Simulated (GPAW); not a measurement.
# Where the electrons go in BiH₃

BiH₃ in the hexagonal space group P6₃/mmc, with a = 3.828 Å and c = 6.300 Å. The map shows the electron density less that of free, spherical, neutral atoms set at the same places, in a plane through a H atom and its nearest neighbour. It comes from a PBE density from GPAW (a 550 eV cutoff and 7 × 7 × 4 k-points). The geometry is the one relaxed with PBE. Red marks more electrons than in the free atoms, blue fewer; grey discs hide the 0.65 Å about each nucleus in or near the plane.

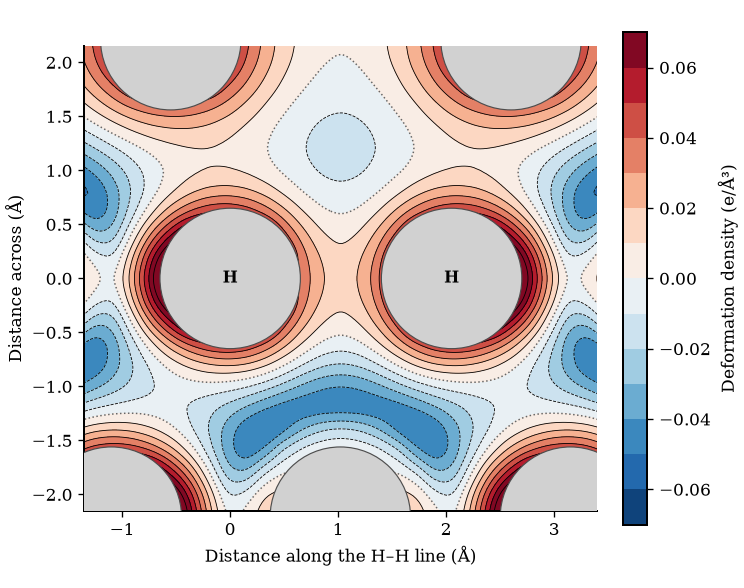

The two atoms are 2.05 Å apart. Halfway between them the deformation density is 0.014 e/Å³. Summed over the region nearest to each atom, the charges are H −0.12 e and Bi +0.34 e (positive: electrons lost). Charges counted in this way are much smaller than oxidation numbers. Whether BiH₃ takes this structure at room conditions isn't tested here.

Values given without a source come from calculations.

The run (GPAW, SCF and density, PBE, BiH3, 8 atoms, k-mesh 7×7×4, cutoff 550 eV) took 9.5 s on 4 MPI ranks of Arm Neoverse V2, shared host.
